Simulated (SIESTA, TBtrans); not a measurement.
# pyrimidinedithiolate between adatoms on two Au(111) faces, 3 x 3 cell: electron transport, part 2 of 3

A study of how the conductance of pyrimidinedithiolate between adatoms on two Au(111) faces, 3 x 3 cell changes with the level of theory. The current runs along the third cell vector; the first and last atoms are layers of the leads.

SIESTA 5.4.2 and TBtrans 5.4.2; PBE, numerical atomic orbitals (DZP), PseudoDojo norm-conserving files converted to PSML; other levels are named step by step (the session's first sound run).

So far. Step 2 (One principal layer of the lead): SIESTA lists orbital radii in bohr. The longest on the lead's atoms, 6.13 bohr, is 3.24 Å, so two such orbitals overlap up to 6.49 Å; the nearest atoms of layers two apart are 9.78 Å apart. The projectors of the pseudopotentials let the Hamiltonian reach a little farther than the overlap.

### 3. The junction at zero bias, case PBE, DZP

This step: PBE, numerical atomic orbitals (DZP), PseudoDojo norm-conserving files converted to PSML; periodic run of the junction (SIESTA 5.4.2).

The junction runs as a periodic cell, and its Hamiltonian is saved for the transmission.

DEV.fdf reads:

```
SystemLabel DEV
NumberOfAtoms 84
NumberOfSpecies 5
%block ChemicalSpeciesLabel
  1 79 Au
  2 16 S
  3 6 C
  4 7 N
  5 1 H
%endblock ChemicalSpeciesLabel
LatticeConstant 1.0 Ang
%block LatticeVectors
  8.845906 0.000000 0.000000
  4.422953 7.660779 0.000000
  0.000000 0.000000 30.360947
%endblock LatticeVectors
AtomicCoordinatesFormat Ang
%block AtomicCoordinatesAndAtomicSpecies
  0.000000 0.000000 1.203775 1
  1.474318 2.553593 1.203775 1
  2.948635 5.107186 1.203775 1
  2.948635 0.000000 1.203775 1
  4.422953 2.553593 1.203775 1
  5.897271 5.107186 1.203775 1
  5.897271 0.000000 1.203775 1
  7.371588 2.553593 1.203775 1
  8.845906 5.107186 1.203775 1
  1.474318 0.851198 3.611326 1
  2.948635 3.404791 3.611326 1
  4.422953 5.958384 3.611326 1
  4.422953 0.851198 3.611326 1
  5.897271 3.404791 3.611326 1
  7.371588 5.958384 3.611326 1
  7.371588 0.851198 3.611326 1
  8.845906 3.404791 3.611326 1
  10.320223 5.958384 3.611326 1
  2.948635 1.702395 6.018877 1
  4.422953 4.255988 6.018877 1
  5.897271 6.809581 6.018877 1
  5.897271 1.702395 6.018877 1
  7.371588 4.255988 6.018877 1
  8.845906 6.809581 6.018877 1
  8.845906 1.702395 6.018877 1
  10.320223 4.255988 6.018877 1
  11.794541 6.809581 6.018877 1
  4.422953 2.553593 8.185672 1
  2.747727 1.780466 9.641091 2
  2.707082 1.992483 11.393011 3
  3.735755 2.654056 11.949625 4
  1.662154 1.486521 12.065986 4
  3.686873 2.806054 13.292015 3
  1.669933 1.669347 13.405047 3
  4.526950 3.353315 13.711500 5
  0.809129 1.252481 13.921974 5
  2.671152 2.323963 14.092011 3
  2.629137 2.542703 15.842127 2
  4.422953 2.553593 17.360173 1
  1.474318 0.851198 19.526969 1
  2.948635 3.404791 19.526969 1
  4.422953 5.958384 19.526969 1
  4.422953 0.851198 19.526969 1
  5.897271 3.404791 19.526969 1
  7.371588 5.958384 19.526969 1
  7.371588 0.851198 19.526969 1
  8.845906 3.404791 19.526969 1
  10.320223 5.958384 19.526969 1
  2.948635 1.702395 21.934520 1
  4.422953 4.255988 21.934520 1
  5.897271 6.809581 21.934520 1
  5.897271 1.702395 21.934520 1
  7.371588 4.255988 21.934520 1
  8.845906 6.809581 21.934520 1
  8.845906 1.702395 21.934520 1
  10.320223 4.255988 21.934520 1
  11.794541 6.809581 21.934520 1
  0.000000 0.000000 24.342070 1
  1.474318 2.553593 24.342070 1
  2.948635 5.107186 24.342070 1
  2.948635 0.000000 24.342070 1
  4.422953 2.553593 24.342070 1
  5.897271 5.107186 24.342070 1
  5.897271 0.000000 24.342070 1
  7.371588 2.553593 24.342070 1
  8.845906 5.107186 24.342070 1
  1.474318 0.851198 26.749621 1
  2.948635 3.404791 26.749621 1
  4.422953 5.958384 26.749621 1
  4.422953 0.851198 26.749621 1
  5.897271 3.404791 26.749621 1
  7.371588 5.958384 26.749621 1
  7.371588 0.851198 26.749621 1
  8.845906 3.404791 26.749621 1
  10.320223 5.958384 26.749621 1
  2.948635 1.702395 29.157171 1
  4.422953 4.255988 29.157171 1
  5.897271 6.809581 29.157171 1
  5.897271 1.702395 29.157171 1
  7.371588 4.255988 29.157171 1
  8.845906 6.809581 29.157171 1
  8.845906 1.702395 29.157171 1
  10.320223 4.255988 29.157171 1
  11.794541 6.809581 29.157171 1
%endblock AtomicCoordinatesAndAtomicSpecies
XC.Functional GGA
XC.Authors PBE
PAO.BasisSize DZP
PAO.EnergyShift 0.01 Ry
PAO.SplitNorm 0.15
Mesh.Cutoff 300 Ry
ElectronicTemperature 300 K
Spin non-polarized
MaxSCFIterations 200
SCF.MustConverge true
SCF.DM.Tolerance 0.0001
SCF.H.Tolerance 0.001 eV
SCF.Mixer.Method Pulay
SCF.Mixer.Weight 0.05
SCF.Mixer.History 10
WriteMullikenPop 1
%block kgrid.MonkhorstPack
  4 0 0 0.0
  0 4 0 0.0
  0 0 2 0.0
%endblock kgrid.MonkhorstPack
%block TS.Elecs
  Left
  Right
%endblock TS.Elecs
%block TS.Elec.Left
  HS ELEC.TSHS
  chemical-potential Left
  semi-inf-direction -A3
  electrode-position 1
  bulk false
  Eta 0.0001 eV
  Out-of-core true
  tbt.Out-of-core false
%endblock TS.Elec.Left
%block TS.Elec.Right
  HS ELEC.TSHS
  chemical-potential Right
  semi-inf-direction +A3
  electrode-position end -1
  bulk false
  Eta 0.0001 eV
  Out-of-core true
  tbt.Out-of-core false
%endblock TS.Elec.Right
%block TS.ChemPots
  Left
  Right
%endblock TS.ChemPots
%block TS.ChemPot.Left
  mu V/2
  contour.eq
    begin
      C-Left
      T-Left
    end
%endblock TS.ChemPot.Left
%block TS.Contour.C-Left
  part circle
  from -130.0 eV + V/2 to -10 kT + V/2
  points 40
  method g-legendre
%endblock TS.Contour.C-Left
%block TS.Contour.T-Left
  part tail
  from prev to inf
  points 10
  method g-fermi
%endblock TS.Contour.T-Left
%block TS.ChemPot.Right
  mu -V/2
  contour.eq
    begin
      C-Right
      T-Right
    end
%endblock TS.ChemPot.Right
%block TS.Contour.C-Right
  part circle
  from -130.0 eV - V/2 to -10 kT - V/2
  points 40
  method g-legendre
%endblock TS.Contour.C-Right
%block TS.Contour.T-Right
  part tail
  from prev to inf
  points 10
  method g-fermi
%endblock TS.Contour.T-Right
TS.Elecs.Neglect.Principal true
TS.Contours.Eq.Pole 2.5 eV
%block TS.Contours.nEq
  neq
%endblock TS.Contours.nEq
%block TS.Contour.nEq.neq
  part line
  from -|V|/2 - 5 kT to |V|/2 + 5 kT
  delta 0.02 eV
  method mid-rule
%endblock TS.Contour.nEq.neq
SaveElectrostaticPotential true
DM.UseSaveDM true
SolutionMethod diagon
TS.HS.Save true
```

Launch:

```sh
OMP_NUM_THREADS=1 mpirun -n 4 siesta DEV.fdf > dzp.scf0.out
```

Log:

```text
[set-up: chosen lines alone; mixer, timer, moment and ruler lines and repeats of a warning are left out throughout]
                           *  WELCOME TO SIESTA  *
reinit: Reading from file DEV.fdf
reinit: System Label: DEV
Semicore shell(s) with  8 electrons included in the valence for Au
# WARNING: This information might be incomplete!
siesta: System type = bulk
initatomlists: Number of atoms, orbitals, and projectors:     84  1520  1944
redata: Spin configuration                          = none
redata: Mesh Cutoff                                 =   300.0000 Ry
redata: Max. number of SCF Iter                     =      200
Total number of electrons:  1446.000000
siesta: k-grid: Number of k-points = 23
Attempting to read DM from file... Failed...
InitMesh: MESH = 80 x 80 x 320 = 2048000
InitMesh: Mesh cutoff (required, used) =   300.000   301.395 Ry
[...]
iscf     Eharris(eV)        E_KS(eV)     FreeEng(eV)     dDmax    Ef(eV) dHmax(eV)
   scf:    1  -297849.205892  -299358.693761  -299358.755336  1.934326  0.187394 84.489349
   scf:    2  -294965.398549  -298617.087757  -298617.188211  1.107404 -0.787324109.592084
   scf:    3  -298871.745059  -299813.232536  -299813.318964  0.924632 -0.741885 45.469514
   scf:    4  -300109.633797  -300059.578892  -300059.668629  0.388516 -1.744134 15.501206
   scf:    5  -300069.601634  -300073.913186  -300074.010646  0.097047 -1.795414 13.458167
   scf:    6  -300113.835738  -300100.245607  -300100.354972  0.323272 -1.887167 10.527384
   scf:    7  -299872.419039  -300059.455304  -300059.543258  0.822189 -2.630335 44.438655
   scf:    8  -300182.453829  -300157.125972  -300157.190675  0.385285 -2.568498  8.116288
   scf:    9  -300165.513980  -300163.700041  -300163.765432  0.287497 -2.685295  2.629499
   scf:   10  -300164.343176  -300164.080882  -300164.145628  0.019188 -2.704809  1.794986
   scf:   11  -300164.413804  -300164.317632  -300164.382818  0.020835 -2.714204  0.706813
   scf:   12  -300164.393402  -300164.368430  -300164.433868  0.014214 -2.722859  0.298380
   scf:   13  -300164.379096  -300164.375451  -300164.440928  0.006220 -2.726155  0.376810
   scf:   14  -300164.404217  -300164.393702  -300164.459037  0.007915 -2.732436  0.134827
   scf:   15  -300164.395062  -300164.394492  -300164.459828  0.001091 -2.735121  0.141794
   scf:   16  -300164.400129  -300164.397644  -300164.463061  0.002505 -2.739379  0.092750
   scf:   17  -300164.398947  -300164.398465  -300164.463910  0.000672 -2.738845  0.061491
   scf:   18  -300164.402634  -300164.400760  -300164.466396  0.003495 -2.744855  0.024270
   scf:   19  -300164.401215  -300164.401000  -300164.466670  0.000326 -2.745747  0.021782
   scf:   20  -300164.401614  -300164.401331  -300164.467109  0.001006 -2.748225  0.012026
   scf:   21  -300164.401451  -300164.401411  -300164.467244  0.000557 -2.749802  0.011231
   scf:   22  -300164.401424  -300164.401421  -300164.467287  0.000308 -2.750978  0.006124
   scf:   23  -300164.401431  -300164.401427  -300164.467302  0.000134 -2.751679  0.003037
   scf:   24  -300164.401432  -300164.401431  -300164.467310  0.000124 -2.752055  0.002270
   scf:   25  -300164.401434  -300164.401432  -300164.467312  0.000071 -2.752182  0.001478
   scf:   26  -300164.401442  -300164.401437  -300164.467314  0.000090 -2.752470  0.001367
   scf:   27  -300164.401442  -300164.401440  -300164.467315  0.000049 -2.752605  0.001350
   scf:   28  -300164.401438  -300164.401439  -300164.467316  0.000040 -2.752735  0.000696
SCF Convergence by DM+H criterion
max |DM_out - DM_in|         :     0.0000398602
max |H_out - H_in|      (eV) :     0.0006960115
SCF cycle converged after 28 iterations
[...]
siesta: E_KS(eV) =          -300164.4014
[...]
Max    2.465008    constrained
[...]
[... cut ...]
[...]
siesta: Final energy (eV):
siesta:  Band Struct. =  -48231.671715
siesta:       Kinetic =   86581.006965
siesta:       Hartree =  764765.445692
siesta:         Edftu =       0.000000
siesta:       Eso     =       0.000000
siesta:    Ext. field =       0.000000
siesta:         Exch. =  -49901.390215
siesta:         Corr. =   -3093.081432
siesta:     Bulk bias =       0.000000
siesta:   Exch.-corr. =  -52994.471646
siesta:  Ion-electron =-1626121.910844
siesta:       Ion-ion =  527605.528394
siesta:       Ekinion =       0.000000
siesta: D3 dispersion =       0.000000
siesta:         Total = -300164.401439
siesta:         Fermi =      -2.752735
[...]
WARNING: BASIS_ENTHALPY and BASIS_HARRIS_ENTHALPY files are deprecated. They will be removed in future releases.
[...]
dhscf: Vacuum level (max, mean) =    2.632128    2.097277 eV
[...]
Job completed
Job completed
```

Run time: 45 min. Hardware: 4 MPI ranks of Arm Neoverse V1, shared host; peak memory 1.7 GiB.

This step gave:

* free energy: -300164.4673 eV
* Fermi energy: -2.753 eV
* orbitals: 1520

This run is periodic; the leads' self-energies come in only at the next step. The largest force on an atom between the electrode layers is 2.6 eV/Å, so this geometry lies well off its minimum at this level.

### 4. T(E) at 0 V, case PBE, DZP

This step: PBE, numerical atomic orbitals (DZP), PseudoDojo norm-conserving files converted to PSML; Hamiltonian of the periodic cell between leads' self-energies (TBtrans 5.4.2).

T(E) comes from the Green function of the saved Hamiltonian with both leads attached, energy by energy.

TBT.fdf reads:

```
TS.Voltage 0 eV
TBT.HS DEV.TSHS
%block TBT.k
  4 0 0 0.0
  0 4 0 0.0
  0 0 1 0.0
%endblock TBT.k
%block TBT.Contour.line
  from -1.02 eV to 1.02 eV
  delta 0.04 eV
  method mid-rule
%endblock TBT.Contour.line
TBT.T.Bulk true
TBT.DOS.Gf true
TBT.T.Eig 3
TBT.Elecs.Eta 0.0001 eV
%include DEV.fdf
```

Launch:

```sh
OMP_NUM_THREADS=1 mpirun -n 4 tbtrans TBT.fdf > dzp.tbt0.out
```

Log:

```text
[set-up: chosen lines alone; mixer, timer, moment and ruler lines and repeats of a warning are left out throughout]
                           *  WELCOME TO TBtrans  *
reinit: Reading from file TBT.fdf
reinit: System Label: DEV
tbt: Number of transport k-points = 10
tbt: Electronic temperature (reference)             =  300.0000 K
tbt: No applied bias
tbt:           >> Electrodes <<
tbt: >> Left
tbt:   Chemical shift                               =    0.000000 eV
tbt:   Electronic temperature                       =  300.000000 K
tbt:   Electrode self-energy imaginary Eta          =  0.1000E-03 eV
tbt: >> Right
tbt:   Chemical shift                               =    0.000000 eV
tbt:   Electronic temperature                       =  300.000000 K
tbt:   Electrode self-energy imaginary Eta          =  0.1000E-03 eV
ts:              >> TBtrans contour <<
 Left principal cell is perfect!
 Right principal cell is perfect!
Region (30): [A]-device
  [ 28 -- 57 ]
  [ 1 -- 27 ]
  [ 28 -- 32 ]
  [ 58 -- 84 ]
  [ 40 -- 57 ]
Region (3): [TRI] device region
tbt: [memory] sum of electrode and sparse: 52.231 MB
tbt: Estimated file size of DEV.TBT.nc: 2.983 MB
[...]
Currents (ensure entire Fermi function window):
Left -> Right, V [V] / I [A]:  0.00000     V /  0.00000     A
Left -> Right, V [V] / P [W]:  0.00000     V /  0.00000     W
```

Wall time 31 min (4 MPI ranks); peak memory 0.64 GiB.

Numbers from this step:

```
transmission at the Fermi level : 0.4053
open channels of the lead       : 7.685
conductance                     : 0.4372 G₀
thermopower                     : 60.70 μV/K
```

One spin. Table of transmission by energy, zero at the Fermi level:

```csv
energy (eV),transmission
-1.000,1.16
-0.800,0.397
-0.600,0.974
-0.560,1.06
-0.400,0.338
-0.200,0.684
-0.120,0.960
0.000,0.405
0.200,0.0871
0.400,0.0639
0.600,0.0169
0.800,0.0115
1.000,0.00924
```

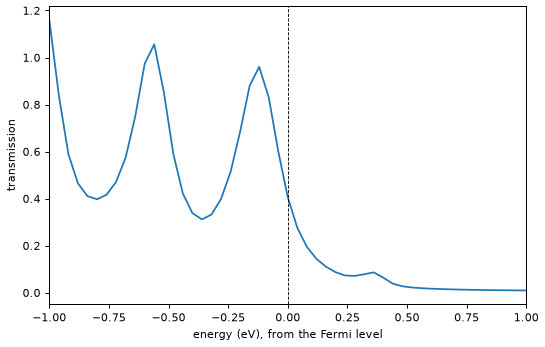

Transmission, plotted against energy.

At the mean Fermi level; k in fractions of b1, b2. Transmission by k:

```csv
k1,k2,weight,t
-0.25,6.80e-18,0.125,0.4423
0,0,0.0625,0.6319
0.5,-1.36e-17,0.0625,0.3204
-0.25,0.25,0.125,0.3201
0,0.25,0.125,0.4262
0.25,0.25,0.125,0.4521
0.5,0.25,0.125,0.4177
-0.25,0.5,0.125,0.3821
0,0.5,0.0625,0.281
0.5,0.5,0.0625,0.3712
```

One spin. Table of open channels of the lead by energy, zero at the Fermi level:

```csv
energy (eV),open channels of the lead
-1.000,5.69
-0.880,5.69
-0.760,5.69
-0.640,5.69
-0.520,5.81
-0.400,6.56
-0.280,7.68
-0.160,7.68
-0.040,7.68
0.000,7.68
0.040,7.68
0.160,7.68
0.280,7.31
0.400,7.31
0.520,7.31
0.640,7.31
0.760,7.31
0.880,7.31
1.000,7.31
```

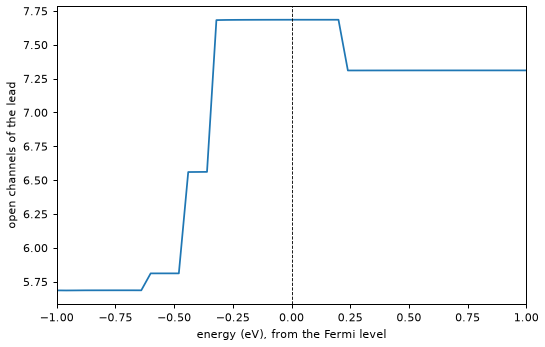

Open channels of the lead against energy.

The eigenchannel transmission by energy, zero at the Fermi level:

```csv
energy (eV),channel 1,channel 2,channel 3
-1.000,0.961,0.200,5.2e-5
-0.920,0.392,0.197,4.7e-5
-0.800,0.261,0.136,4.1e-5
-0.720,0.371,0.100,3.7e-5
-0.600,0.888,0.0855,3.3e-5
-0.520,0.763,0.0911,3.1e-5
-0.400,0.213,0.126,2.8e-5
-0.320,0.241,0.0916,2.7e-5
-0.200,0.626,0.0580,2.7e-5
-0.120,0.932,0.0281,2.7e-5
0.000,0.391,0.0143,2.6e-5
0.120,0.134,0.00953,2.5e-5
0.200,0.0794,0.00769,2.3e-5
0.320,0.0697,0.00835,1.9e-5
0.400,0.0584,0.00543,1.8e-5
0.480,0.0246,0.00252,1.7e-5
0.600,0.0151,0.00170,2.0e-5
0.720,0.0116,0.00141,2.1e-5
0.800,0.0102,0.00129,1.9e-5
0.880,0.00913,0.00120,1.8e-5
1.000,0.00812,0.00111,1.6e-5
```

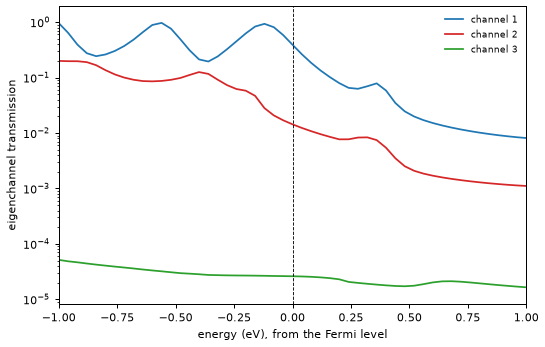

Eigenchannel transmission, plotted against energy.

The conductance is 0.437 G0. The largest eigenchannels at the Fermi level pass 0.39 and 0.014 (means over the transverse mesh). By hand: With G0 = 2e²/h = 77.48 µS, G = 0.437 × 77.48 µS = 33.9 µS, a resistance of 29.5 kΩ a cell. Mott's formula S = −(π²k²T/3e) d ln T/dE has the factor 7.33 µV/K × eV at 300 K; T(−0.05 eV) = 0.6588 and T(+0.05 eV) = 0.2552 give a slope of -9.48 per eV and S ≈ 69.5 µV/K, against 60.7 from the full integral.

(Part 2 of 3 ends here.)

[Logs are printed without paths, hosts, clocks, repeated set-up lines and the standing remarks that a program may print on its own settings, such as how far it seeks lower states.]

[Hosts, paths, dates, database ids (printed as entryN), source tags and the programs' standing remarks are cut or masked in the printed files.]

[The hand estimate by Mott's formula is printed only where it lies within 25 % of the full integral.]
